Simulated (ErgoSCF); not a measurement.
**USVWN3(Ergo)/4-31G run of C3H7Cl (1-chloropropane)**

Aim: the energy change on altering one bond length of C3H7Cl (1-chloropropane) at USVWN3(Ergo)/4-31G, from 2 runs. 

The results are computed with ErgoSCF 3.8.

3 further runs of the same task are left out: 2 that didn't finish, 1 set aside as unsound or not needed.

### 1 Starting point

C3H7Cl has 11 atoms, charge 0, and is taken as a singlet. As SMILES, `CCCCl`. Geometry: relaxed at PBE0-D4/def2-TZVP. This is one conformer, not always the lowest.

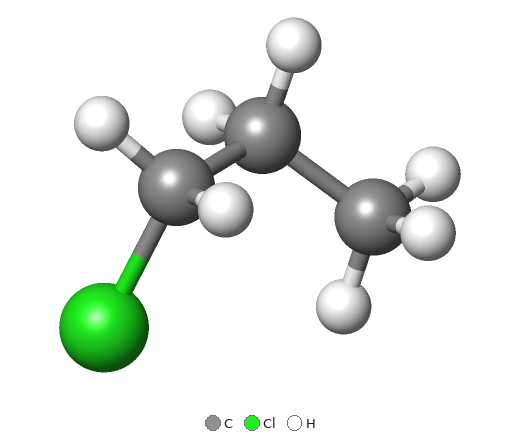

Viewed from a chosen angle; carbon grey, chlorine green, hydrogen white.

### 2 The energy at USVWN3(Ergo)/4-31G

Contents of molecule.xyz:

```xyz
11

C     -0.811400     1.004000     0.042600
C     -0.136300    -0.246800     0.573600
C      0.973200    -0.768100    -0.310500
Cl     0.367700    -1.319700    -1.901800
H     -1.275800     0.816000    -0.927000
H     -1.588000     1.349300     0.727700
H     -0.090500     1.816700    -0.083200
H     -0.872100    -1.041800     0.726600
H      0.310900    -0.042500     1.554000
H      1.471500    -1.627200     0.136700
H      1.716000     0.003200    -0.518100
```

Contents of run.inp:

```
set_nthreads(1)
molecule "molecule.xyz"
scf.max_number_of_iterations = 150
scf.force_unrestricted = 1
scf.use_diagonalization = 1
scf.starting_guess_disturbance = 0.05
tmpdir = "."
spin_polarization = 0
scf.output_mulliken_pop = 1
basis = "4-31G"
run "SVWN3"
```

The run is started by

```
$ ergo < run.inp
```

Standard output:

```text
[...]
INDF Weighted mixed functional:
[...]
INSC Energy   1 =       -339.64556347093
[...]
INDE E_LUMO =         -0.00505107558
[...]
INSC Energy  27 =       -576.28098469696  ( diff     -0.000000000001819 )
[...]
RESC CONVERGED after  27 iterations.
RESC FINAL ENERGY:       -576.28098469696
RESC FINAL <S2> =          0.00000000000
[...]
INSC SCF: dipole_moment_x [atomic units] =       0.19932078
INSC SCF: dipole_moment_y [atomic units] =       0.28164039
INSC SCF: dipole_moment_z [atomic units] =       0.76726354
[...]
```

Run time: 8.7 s. Hardware: 1 thread of Intel Xeon 6975P-C (Granite Rapids), shared host; peak memory 0.26 GiB.

### 3 The distorted shape at the same level

Contents of mol.xyz:

```xyz
11
C3H7Cl
C     -1.171831     0.597672     0.105497
C     -0.496731    -0.653128     0.636497
C      0.612769    -1.174428    -0.247603
Cl     0.007269    -1.726028    -1.838903
H     -1.636231     0.409672    -0.864103
H     -1.948431     0.942972     0.790597
H     -0.090500     1.816700    -0.083200
H     -1.232531    -1.448128     0.789497
H     -0.049531    -0.448828     1.616897
H      1.111069    -2.033528     0.199597
H      1.355569    -0.403128    -0.455203
```

Contents of ergo.in:

```
set_nthreads(1)
molecule "mol.xyz"
scf.force_unrestricted = 1
scf.output_mulliken_pop = 1
scf.max_number_of_iterations = 150
tmpdir = "."
basis = "4-31G"
scf.use_diagonalization = 1
scf.starting_guess_disturbance = 0.05
run "SVWN3"
```

The run is started by

```
$ ergo ergo.in
```

Standard output:

```text
[...]
INDF Weighted mixed functional:
[...]
INSC Energy   1 =       -339.41130960181
[...]
INDE E_LUMO =         -0.04277726991
[...]
INSC Energy  22 =       -576.21133004953  ( diff     -0.000000000001364 )
[...]
RESC CONVERGED after  22 iterations.
RESC FINAL ENERGY:       -576.21133004953
RESC FINAL <S2> =          0.00000000000
[...]
INSC SCF: dipole_moment_x [atomic units] =       0.07241684
INSC SCF: dipole_moment_y [atomic units] =       0.06710573
INSC SCF: dipole_moment_z [atomic units] =       0.80664465
[...]
```

Wall time 7.2 s (1 thread of Intel Xeon 6975P-C (Granite Rapids), shared host); peak memory 0.26 GiB.

### 4 What came out

Level: USVWN3(Ergo)/4-31G.

| quantity | value |
| --- | --- |
| first shape: total energy | -576.28098 Eh |
| first shape: dipole moment | 2.14 D |
| distorted shape: total energy | -576.21133 Eh |
| distorted shape: dipole moment | 2.07 D |
| energy change with the C1–H7 bond stretched from 1.094 to 1.640 Å | 1.895 eV |

With the C1–H7 bond stretched from 1.094 to 1.640 Å the energy rises by 1.90 eV (44 kcal/mol). The first shape isn't relaxed at this level, so the change isn't measured from a minimum.
